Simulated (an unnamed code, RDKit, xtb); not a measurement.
**C6H7ClFN: which of the isomers drawn lies lowest?**

A sample of isomers of C6H7ClFN is drawn. Aim: find which of them has the lowest free energy at 298.15 K, then its properties. The sample is small against all isomers, and the most stable one of this formula need not be in it.

The funnel: GFN2-xTB relaxations, single points with a density functional, relaxations at PBE0-D3(BJ)/def2-SVP, harmonic vibrations (at GFN2-xTB), and a last energy at a higher level. All values are calculated.

**1. Candidates**

Isomers were taken from a list of plausible structures; this is a sample, not all of them. That gives 9 candidates.

| label | SMILES | spin |
| --- | --- | --- |
| c102 | C=C/C(C)=N/C(F)=C/Cl | singlet |
| c130 | N#C[C@H](CF)C/C=C/Cl | singlet |
| c153 | C=C1/C(=C(\F)Cl)C[C@@H]1N | singlet |
| c407 | C/C=C(/C#N)[C@H](Cl)CF | singlet |
| c422 | C/C(CCl)=C(\C#N)CF | singlet |
| c734 | CCn1cc(F)cc1Cl | singlet |
| c886 | C=C(C#N)[C@](C)(F)CCl | singlet |
| c896 | C/C(CC#N)=C(\F)CCl | singlet |
| c976 | C/C(=C/[C@H](F)C#N)CCl | singlet |

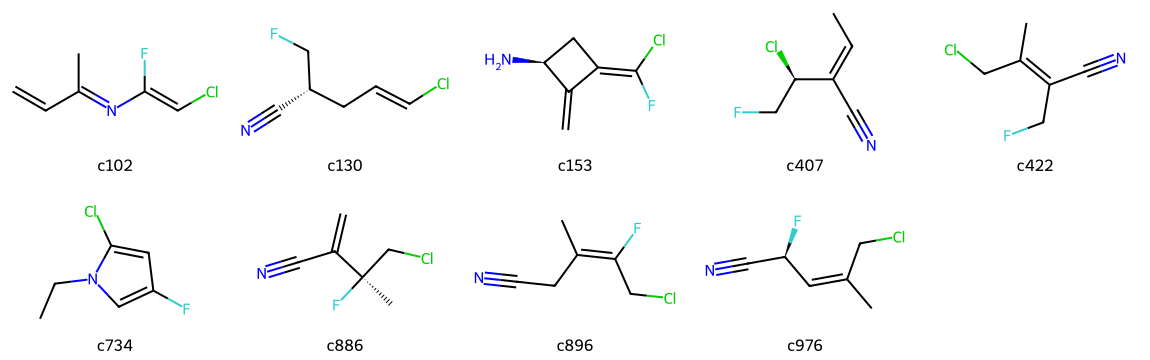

Structural formulas of the candidates.

Candidates are built by distance geometry, with a force field where one applies, in up to four conformers (letters a to d).

**2. Search with GFN2-xTB**

All 23 starts are relaxed the same way. One of them, c153a (taken from a list of plausible isomers, embedded by distance geometry and MMFF94), in full:

start.xyz reads:

```xyz
16
c153a
C      0.586124     1.559250    -0.979461
C      0.552063     0.329885    -0.528103
C     -0.247581    -0.386030     0.338255
C     -1.360241    -0.117613     1.037176
C      0.505320    -1.697800     0.117569
C      1.386094    -0.899805    -0.826452
Cl    -2.187660    -1.276835     2.032806
F     -1.837376     1.132875     1.030638
N      2.756871    -0.731859    -0.264477
H     -0.150484     2.313855    -0.617836
H      1.334539     1.908808    -1.651796
H     -0.053708    -2.506406    -0.382671
H      0.970122    -2.096615     1.052434
H      1.434166    -1.271779    -1.870156
H      2.707748    -0.421098     0.720399
H      3.317032    -0.073475    -0.745241
```

On the command line:

```bash
$ xtb start.xyz --gfn 2 --opt
```

Standard output (excerpt; [...] marks lines left out):

```text
* xtb version 6.7.1
[...]
          :  # basis functions                  49          :
[...]
          :  # electrons                        50          :
[...]
          :  Hamiltonian                  GFN2-xTB          :
[...]
          :  net charge                          0          :
          :  unpaired electrons                  0          :
[...]
   *** convergence criteria satisfied after 15 iterations ***
[...]
   *** GEOMETRY OPTIMIZATION CONVERGED AFTER 15 ITERATIONS ***
[...]
   *** convergence criteria satisfied after 3 iterations ***
[...]
         ::                     SUMMARY                     ::
         :::::::::::::::::::::::::::::::::::::::::::::::::::::
         :: total energy             -28.549683626849 Eh    ::
         :: gradient norm              0.000477424574 Eh/a0 ::
         :: HOMO-LUMO gap              3.012323444700 eV    ::
         ::.................................................::
         :: SCC energy               -28.867529581463 Eh    ::
         :: -> isotropic ES            0.024146362727 Eh    ::
         :: -> anisotropic ES          0.001648928993 Eh    ::
         :: -> anisotropic XC          0.009189648371 Eh    ::
         :: -> dispersion             -0.012637654223 Eh    ::
         :: repulsion energy           0.317845954614 Eh    ::
         :: add. restraining           0.000000000000 Eh    ::
         :: total charge              -0.000000000000 e     ::
         :::::::::::::::::::::::::::::::::::::::::::::::::::::
[...]
        25        2.0000           -0.3787544             -10.3064 (HOMO)
        26                         -0.2680535              -7.2941 (LUMO)
[...]
     #   Z          covCN         q      C6AA      α(0)
     1   6          2.834    -0.092    30.307     9.021
     2   6          3.160     0.002    27.647     8.596
     3   6          3.212    -0.022    27.878     8.593
     4   6          2.658     0.222    23.325     7.902
     5   6          4.024    -0.070    21.752     6.625
     6   6          4.016     0.050    19.667     6.300
     7  17          0.953    -0.133   103.316    15.550
     8   9          0.812    -0.192    11.150     3.945
     9   7          2.629    -0.330    28.505     7.929
    10   1          0.926     0.058     2.223     2.331
    11   1          0.926     0.049     2.333     2.389
    12   1          0.925     0.057     2.231     2.336
    13   1          0.925     0.066     2.132     2.283
    14   1          0.924     0.045     2.387     2.416
[...]
molecular dipole:
                 x           y           z       tot (Debye)
 q only:        0.999      -0.106      -0.536
   full:        0.736       0.058      -0.355       2.083
molecular quadrupole (traceless):
[...]
          | TOTAL ENERGY              -28.549683626849 Eh   |
          | GRADIENT NORM               0.000477424574 Eh/α |
          | HOMO-LUMO GAP               3.012323444700 eV   |
           -------------------------------------------------
[...]
```

**3. The minima found**

23 of the 23 relaxations converged. 23 distinct structures remain, the lowest 22 here:

| label | start | SMILES after | spin | energy (kcal/mol) |
| --- | --- | --- | --- | --- |
| c734a | drawn | CCn1cc(F)cc1Cl | singlet | 0.0 |
| c896a | drawn | C/C(CC#N)=C(\F)CCl | singlet | 41.8 |
| c422a | drawn | C/C(CCl)=C(\C#N)CF | singlet | 42.7 |
| c896b | drawn | C/C(CC#N)=C(\F)CCl | singlet | 43.0 |
| c422b | drawn | C/C(CCl)=C(\C#N)CF | singlet | 44.6 |
| c407a | drawn | C/C=C(/C#N)[C@H](Cl)CF | singlet | 45.1 |
| c407b | drawn | C/C=C(/C#N)[C@H](Cl)CF | singlet | 45.7 |
| c102b | drawn | C=C/C(C)=N/C(F)=C/Cl | singlet | 45.8 |
| c102a | drawn | C=C/C(C)=N/C(F)=C/Cl | singlet | 45.8 |
| c407c | drawn | C/C=C(/C#N)[C@H](Cl)CF | singlet | 46.2 |
| c130b | drawn | N#C[C@H](CF)C/C=C/Cl | singlet | 46.9 |
| c130a | drawn | N#C[C@H](CF)C/C=C/Cl | singlet | 47.0 |
| c886a | drawn | C=C(C#N)[C@](C)(F)CCl | singlet | 47.6 |
| c886b | drawn | C=C(C#N)[C@](C)(F)CCl | singlet | 48.0 |
| c130c | drawn | N#C[C@H](CF)C/C=C/Cl | singlet | 48.1 |
| c886c | drawn | C=C(C#N)[C@](C)(F)CCl | singlet | 48.3 |
| c130d | drawn | N#C[C@H](CF)C/C=C/Cl | singlet | 48.5 |
| c407d | drawn | C/C=C(/C#N)[C@H](Cl)CF | singlet | 48.8 |
| c886d | drawn | C=C(C#N)[C@](C)(F)CCl | singlet | 50.6 |
| c976c | drawn | C/C(=C/[C@H](F)C#N)CCl | singlet | 50.7 |
| c976b | drawn | C/C(=C/[C@H](F)C#N)CCl | singlet | 50.9 |
| c976a | drawn | C/C(=C/[C@H](F)C#N)CCl | singlet | 51.4 |

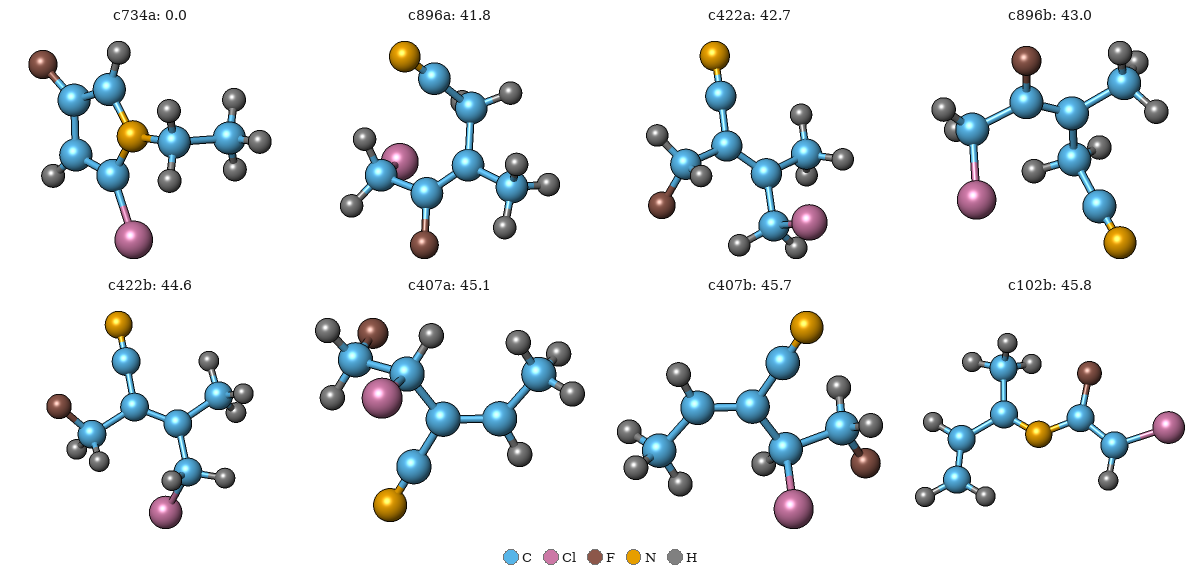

The 8 lowest minima that did not fall apart, with their GFN2-xTB energies in kcal/mol.

**4. Single points on the low minima**

A choice of the minima (the low ones first, few conformers of a pattern, up to a cap) and the lowest that fell apart get a single point at r2SCAN-D4/def2-SVP on the tight-binding geometry, and one at HF/STO-3G for comparison. The lowest singlets are also tried as triplets at the same geometry (label ending in t). The first, c734a:

input.yaml reads:

```yaml
crystal:
  periodic: [false, false, false]
  atoms:
    - {symbol: C, position_ang: [0.382648, -2.900795, 0.003306]}
    - {symbol: C, position_ang: [0.218625, -1.600210, 0.785396]}
    - {symbol: C, position_ang: [0.339800, 0.336588, -0.780217]}
    - {symbol: C, position_ang: [-0.566927, 1.102401, -1.460245]}
    - {symbol: C, position_ang: [-1.865454, 0.668751, -1.140261]}
    - {symbol: C, position_ang: [-1.685209, -0.367310, -0.258671]}
    - {symbol: Cl, position_ang: [-2.867468, -1.330363, 0.515366]}
    - {symbol: F, position_ang: [-0.270903, 2.107952, -2.296638]}
    - {symbol: "N", position_ang: [-0.361193, -0.564406, -0.032135]}
    - {symbol: H, position_ang: [0.836623, -3.658665, 0.635430]}
    - {symbol: H, position_ang: [-0.585818, -3.261653, -0.333150]}
    - {symbol: H, position_ang: [1.015854, -2.742938, -0.866471]}
    - {symbol: H, position_ang: [1.189719, -1.247121, 1.140074]}
    - {symbol: H, position_ang: [-0.432694, -1.764232, 1.647861]}
    - {symbol: H, position_ang: [1.409235, 0.371995, -0.768531]}
    - {symbol: H, position_ang: [-2.790791, 1.062761, -1.504197]}
basis:
  gaussian: {orbitals: def2-SVP}
hamiltonian: {xc: {name: r2SCAN}, dispersion: d4}
scf: {lower_state_search: off}
```

On the command line:

```bash
$ dft run input.yaml --threads 4 --pin off --max-ram 7830MiB --events-out events.jsonl --progress --plain --runs-dir runs
```

Standard output (excerpt; [...] marks lines left out):

```text
Warning: RAYON_NUM_THREADS=4 ignored (pool sized by the plan → 4); use --threads N
Functional definition: r2SCAN
  name "r2SCAN"
[...]
1869 factors; their error is unknown
[...]
mean field -23046.77790093 eV, -846.9534661921 hartree, gradient 7.3e-6 eV, S^2 0.000000; 0 other end points of the search recorded, 0 dependent functions left out
reference -23046.77791084 eV, -846.9534665564 hartree; 38, 38 occupied and 127, 127 virtual orbitals, 1869 factors
Total energy: -23046.90348933 eV, -846.9580814806 hartree
Checks for a lower state left out: stability, starts, cluster_reference, orbital_swaps, neighbouring_geometries, increment
```

It took 2.6 s on 4 threads of Arm Neoverse V1, shared host; peak memory 0.24 GiB.

Relative energies in kcal/mol, each column from its lowest structure that stays in one piece:

| label | SMILES | spin | GFN2-xTB | HF/STO-3G | r2SCAN-D4/def2-SVP |
| --- | --- | --- | --- | --- | --- |
| c734a | CCn1cc(F)cc1Cl | singlet | 0.0 | 0.0 | 0.0 |
| c896a | C/C(CC#N)=C(\F)CCl | singlet | 41.8 | 12.8 | 17.5 |
| c422a | C/C(CCl)=C(\C#N)CF | singlet | 42.7 | 16.0 | 17.6 |
| c896b | C/C(CC#N)=C(\F)CCl | singlet | 43.0 | 13.6 | 18.5 |
| c422at | C/C(CCl)=C(\C#N)CF | triplet | – | – | 89.3 |
| c734at | CCn1cc(F)cc1Cl | triplet | – | – | 97.0 |
| c896at | C/C(CC#N)=C(\F)CCl | triplet | – | – | 102.0 |

**5. Refinement at PBE0-D3(BJ)/def2-SVP**

3 candidates are relaxed at PBE0-D3(BJ)/def2-SVP (chosen among the lowest in one piece). The first, c734a:

Changes to input.yaml since step 4:

```diff
@@ -11,3 +11,3 @@
     - {symbol: F, position_ang: [-0.270903, 2.107952, -2.296638]}
-    - {symbol: "N", position_ang: [-0.361193, -0.564406, -0.032135]}
+    - {symbol: N, position_ang: [-0.361193, -0.564406, -0.032135]}
     - {symbol: H, position_ang: [0.836623, -3.658665, 0.635430]}
@@ -21,3 +21,4 @@
   gaussian: {orbitals: def2-SVP}
-hamiltonian: {xc: {name: r2SCAN}, dispersion: d4}
-scf: {lower_state_search: off}
+hamiltonian: {xc: {name: PBE0}, dispersion: d3bj}
+scf: {lower_state_search: "off"}
+relax: {f_tol: 0.006}
```

On the command line:

```bash
$ dft run input.yaml --threads 4 --pin off --max-ram 7830MiB --events-out events.jsonl --progress --plain --runs-dir runs
```

Standard output (excerpt; [...] marks lines left out):

```text
Warning: RAYON_NUM_THREADS=4 ignored (pool sized by the plan → 4); use --threads N
[...]
Functional definition: PBE0
  name "PBE0"
[...]
1866 factors; integrals over basis functions are off by at most 3.1e-4 eV
[...]
mean field -23037.61274727 eV, -846.6166530074 hartree, gradient 4.3e-6 eV, S^2 0.000000; 0 other end points of the search recorded, 0 dependent functions left out
[...]
reference -23037.61277502 eV, -846.6166540271 hartree; 38, 38 occupied and 127, 127 virtual orbitals, 1866 factors
relax step   1: F+E_penalty+E_count = -23038.01112132 eV  Δ(F+E_penalty+E_count) = +0.000e0 eV  max|allowed force component| = 6.356e-1 eV/Å  Δτ_max = 0.0000 Å  (16 SCF iters, accepted)
[...]
relax step   5: F+E_penalty+E_count = -23038.05588200 eV  Δ(F+E_penalty+E_count) = -8.239e-5 eV  max|allowed force component| = 8.774e-3 eV/Å  Δτ_max = 0.0029 Å  (13 SCF iters, accepted)
[...]
Atom 7 at    -0.274687     2.115637    -2.286964 Å, force    -0.000405    -0.000106     0.000244 eV/Å
Atom 8 at    -0.363730    -0.555183    -0.029746 Å, force     0.000602     0.001734     0.004051 eV/Å
Atom 9 at     0.849407    -3.676924     0.652617 Å, force     0.000064    -0.000107     0.000308 eV/Å
Atom 10 at    -0.593951    -3.294502    -0.319516 Å, force    -0.000842    -0.000110     0.000075 eV/Å
Atom 11 at     1.017954    -2.775658    -0.877804 Å, force     0.000106     0.000331    -0.000669 eV/Å
Atom 12 at     1.190796    -1.241156     1.136487 Å, force     0.000552    -0.000016    -0.000972 eV/Å
Atom 13 at    -0.419450    -1.755514     1.654155 Å, force     0.000572     0.000508     0.001007 eV/Å
Atom 14 at     1.434255     0.389390    -0.762097 Å, force     0.000639    -0.001356     0.001932 eV/Å
Atom 15 at    -2.818072     1.076888    -1.511969 Å, force    -0.001791    -0.001371     0.001383 eV/Å
Dipole moment:     0.277641    -0.423563     0.308024 e Å
Checks for a lower state left out: stability, starts, cluster_reference, orbital_swaps, neighbouring_geometries, increment
```

Wall time 21 s (4 threads of Arm Neoverse V1, shared host); peak memory 0.52 GiB.

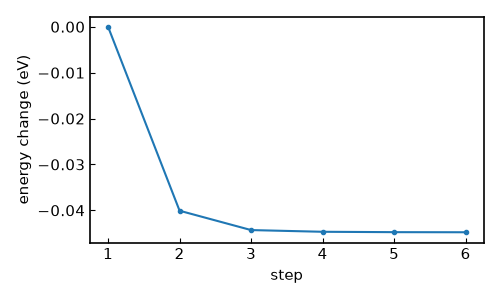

Energy along the run, all evaluated steps.

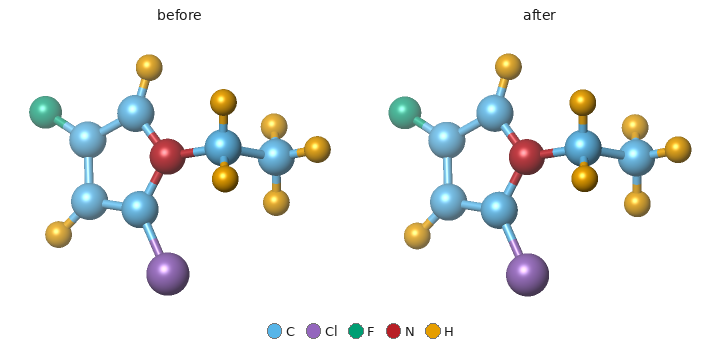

Before and after, at one scale.

After the run. Bond lengths: C1–C2 1.519 Å, C3–C4 1.375 Å, C4–C5 1.414 Å, C5–C6 1.381 Å, C6–Cl7 1.712 Å, C4–F8 1.326 Å, C2–N9 1.448 Å, C3–N9 1.377 Å, C6–N9 1.364 Å, C1–H10 1.100 Å, C1–H11 1.100 Å, C1–H12 1.100 Å, C2–H13 1.100 Å, C2–H14 1.100 Å, C3–H15 1.086 Å, C5–H16 1.086 Å. Some angles: C1–C2–N9 113.0°, C3–C4–C5 109.5°, C3–C4–F8 125.4°, C5–C4–F8 125.1°, C4–C3–N9 107.0°, C4–C5–C6 104.8°, C5–C6–Cl7 128.8°, C5–C6–N9 110.1°, Cl7–C6–N9 121.0°, C2–N9–C3 125.0°.

**6. After refinement**

| label | spin | r2SCAN-D4/def2-SVP (kcal/mol) | PBE0-D3(BJ)/def2-SVP, relaxed (kcal/mol) | time |
| --- | --- | --- | --- | --- |
| c734a | singlet | 0.0 | 0.0 | 21 s |
| c896a | singlet | 17.5 | 18.8 | 82 s |
| c422a | singlet | 17.6 | 19.9 | 32 s |

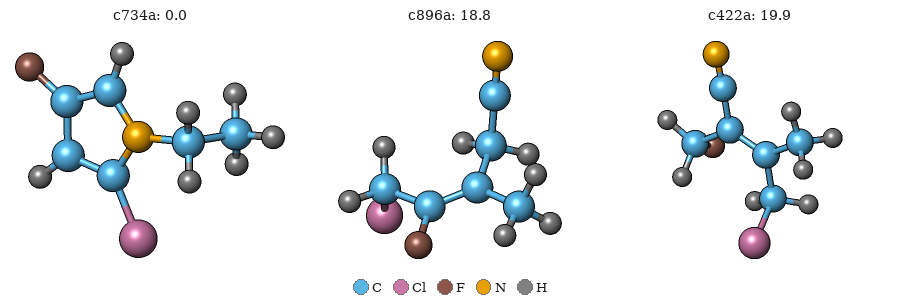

The relaxed structures, with energies at PBE0-D3(BJ)/def2-SVP in kcal/mol.

**7. Harmonic analysis of the finalists**

The lowest few in one piece go on as finalists. In this search the thermal terms come from GFN2-xTB at its own nearest minimum. The first, c734a:

start.xyz reads:

```xyz
16
c734a
C      0.383932    -2.914450     0.010388
C      0.221078    -1.610521     0.771698
C      0.348907     0.352948    -0.781009
C     -0.567398     1.117049    -1.465091
C     -1.874459     0.680966    -1.148586
C     -1.694028    -0.360349    -0.260096
Cl    -2.874506    -1.335868     0.504448
F     -0.274687     2.115637    -2.286964
N     -0.363730    -0.555183    -0.029746
H      0.849407    -3.676924     0.652617
H     -0.593951    -3.294502    -0.319516
H      1.017954    -2.775658    -0.877804
H      1.190796    -1.241156     1.136487
H     -0.419450    -1.755514     1.654155
H      1.434255     0.389390    -0.762097
H     -2.818072     1.076888    -1.511969
```

On the command line:

```bash
$ xtb start.xyz --gfn 2 --ohess tight
```

Standard output (excerpt; [...] marks lines left out):

```text
* xtb version 6.7.1
[...]
          :  # basis functions                  49          :
[...]
          :  # electrons                        50          :
[...]
          :  Hamiltonian                  GFN2-xTB          :
[...]
          :  net charge                          0          :
          :  unpaired electrons                  0          :
[...]
   *** convergence criteria satisfied after 14 iterations ***
[...]
   *** GEOMETRY OPTIMIZATION CONVERGED AFTER 6 ITERATIONS ***
[...]
   *** convergence criteria satisfied after 3 iterations ***
[...]
         ::                     SUMMARY                     ::
         :::::::::::::::::::::::::::::::::::::::::::::::::::::
         :: total energy             -28.631747886771 Eh    ::
         :: gradient norm              0.000159539465 Eh/a0 ::
         :: HOMO-LUMO gap              4.619766321583 eV    ::
         ::.................................................::
         :: SCC energy               -28.949394987931 Eh    ::
         :: -> isotropic ES            0.017433280800 Eh    ::
         :: -> anisotropic ES          0.000630846091 Eh    ::
         :: -> anisotropic XC          0.005838941511 Eh    ::
         :: -> dispersion             -0.013330783491 Eh    ::
         :: repulsion energy           0.317647101160 Eh    ::
         :: add. restraining           0.000000000000 Eh    ::
         :: total charge              -0.000000000000 e     ::
         :::::::::::::::::::::::::::::::::::::::::::::::::::::
[...]
        25        2.0000           -0.3826109             -10.4114 (HOMO)
        26                         -0.2128376              -5.7916 (LUMO)
[...]
molecular dipole:
                 x           y           z       tot (Debye)
 q only:        0.761      -0.947       0.663
   full:        0.589      -1.026       0.771       3.589
molecular quadrupole (traceless):
[...]
          | TOTAL ENERGY              -28.631747886798 Eh   |
          | TOTAL ENTHALPY            -28.503031547808 Eh   |
          | TOTAL FREE ENERGY         -28.547257858364 Eh   |
          | GRADIENT NORM               0.000159671398 Eh/α |
[...]
```

**8. Zero-point energy and free-energy terms**

As xtb prints them, at 298.15 K, with its own treatment of low modes:

| label | SMILES | spin | lowest mode (cm⁻¹) | zero-point (kcal/mol) | G − E (kcal/mol) |
| --- | --- | --- | --- | --- | --- |
| c734a | CCn1cc(F)cc1Cl | singlet | 50 | 74.6 | 53.0 |
| c896a | C/C(CC#N)=C(\F)CCl | singlet | 37 | 72.6 | 49.8 |
| c422a | C/C(CCl)=C(\C#N)CF | singlet | 32 | 72.7 | 49.8 |

**9. The final energy**

Each finalist gets a single point at CCSD(T)/def2-SVP + MP2/def2-TZVPP - MP2/def2-SVP.

c734a, CCSD(T)/def2-SVP:

input.yaml reads:

```yaml
crystal:
  periodic: [false, false, false]
  atoms:
    - {symbol: C, position_ang: [0.383932, -2.914450, 0.010388]}
    - {symbol: C, position_ang: [0.221078, -1.610521, 0.771698]}
    - {symbol: C, position_ang: [0.348907, 0.352948, -0.781009]}
    - {symbol: C, position_ang: [-0.567398, 1.117049, -1.465091]}
    - {symbol: C, position_ang: [-1.874459, 0.680966, -1.148586]}
    - {symbol: C, position_ang: [-1.694028, -0.360349, -0.260096]}
    - {symbol: Cl, position_ang: [-2.874506, -1.335868, 0.504448]}
    - {symbol: F, position_ang: [-0.274687, 2.115637, -2.286964]}
    - {symbol: N, position_ang: [-0.363730, -0.555183, -0.029746]}
    - {symbol: H, position_ang: [0.849407, -3.676924, 0.652617]}
    - {symbol: H, position_ang: [-0.593951, -3.294502, -0.319516]}
    - {symbol: H, position_ang: [1.017954, -2.775658, -0.877804]}
    - {symbol: H, position_ang: [1.190796, -1.241156, 1.136487]}
    - {symbol: H, position_ang: [-0.419450, -1.755514, 1.654155]}
    - {symbol: H, position_ang: [1.434255, 0.389390, -0.762097]}
    - {symbol: H, position_ang: [-2.818072, 1.076888, -1.511969]}
basis:
  gaussian:
    orbitals: def2-SVP
correlation:
  method: ccsd_t
  frozen_orbitals: {F: 1, "N": 1, H: 0, Cl: 5, C: 1}
```

On the command line:

```bash
$ dft run input.yaml --threads 4 --pin off --max-ram 7830MiB --events-out events.jsonl --progress --plain --runs-dir runs
```

Standard output (excerpt; [...] marks lines left out):

```text
Warning: RAYON_NUM_THREADS=4 ignored (pool sized by the plan → 4); use --threads N
Functional definition: HF
  name "HF"
[...]
1675 factors; integrals over basis functions are off by at most 1.4e-3 eV
[...]
mean field -22971.85270156 eV, -844.2000159015 hartree, gradient 5.3e-6 eV, S^2 0.000000; 0 other end points of the search recorded, 0 dependent functions left out
13 core orbitals not correlated: weight in the atoms' cores, before any rotation towards them, 1.000 or more for the frozen orbitals, at most 0.000 for the correlated occupied ones
reference -22971.85270156 eV, -844.2000159015 hartree; 25, 25 occupied and 127, 127 virtual orbitals, 1675 factors
second order -35.06656631 eV of doubles, -0.00000000 eV of singles
cycle   1  -35.51637419 eV  change   -4.5e-1 eV  update   1.3e-1
[...]
cycle   9  -36.59487300 eV  change   -3.8e-5 eV  update   4.5e-5
perturbative correction -1.28849622 eV, -0.0473513629 hartree
Total energy: -23009.73607079 eV, -845.5922040423 hartree
```

Run time: 83 s. Hardware: 4 threads of Arm Neoverse V1, shared host; peak memory 2 GiB.

(Continued in part 2 of 2.)
